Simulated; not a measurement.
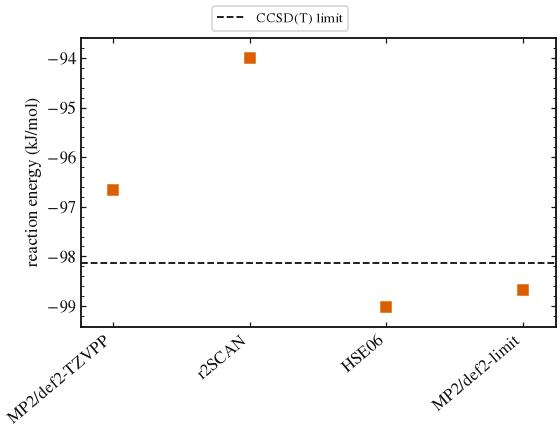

Electronic reaction energy of CH₆BGa (C[BH][GaH2]) + CH₃GaOS ([OH][Ga]1[CH2][S]1) → GaBH₄O (O[BH][GaH2]) + C₂H₅GaS ([CH3][Ga]1[CH2][S]1) (SMILES in brackets) at several levels (functionals in def2-TZVPP unless a basis is named), isolated molecules at PBE0-D4 triple-zeta geometries, minima by their frequencies, no zero-point or thermal terms. The line is frozen-core CCSD(T) at the basis limit (MP2 extrapolated from triple and quadruple zeta, plus CCSD(T) less MP2 in a smaller set). The distance of MP2/def2-TZVPP to the limit includes basis error.

Question: Which level comes closest to the line (CCSD(T) limit), and which misses most?

Answer: Closest MP2/def2-limit (−98.7 kJ/mol), against −98.1 kJ/mol; farthest r2SCAN (−94.0 kJ/mol).

Question: Give the values.

Answer:
```csv
level,kJ/mol,less CCSD(T) limit
MP2/def2-TZVPP,−96.7,1.5
r2SCAN,−94.0,4.1
HSE06,−99.0,−0.9
MP2/def2-limit,−98.7,−0.5
CCSD(T) limit,−98.1,0.0
```

Note: no scalar relativity up to krypton; outer-core shells are correlated without core-valence functions, which makes the correlated values less sure.
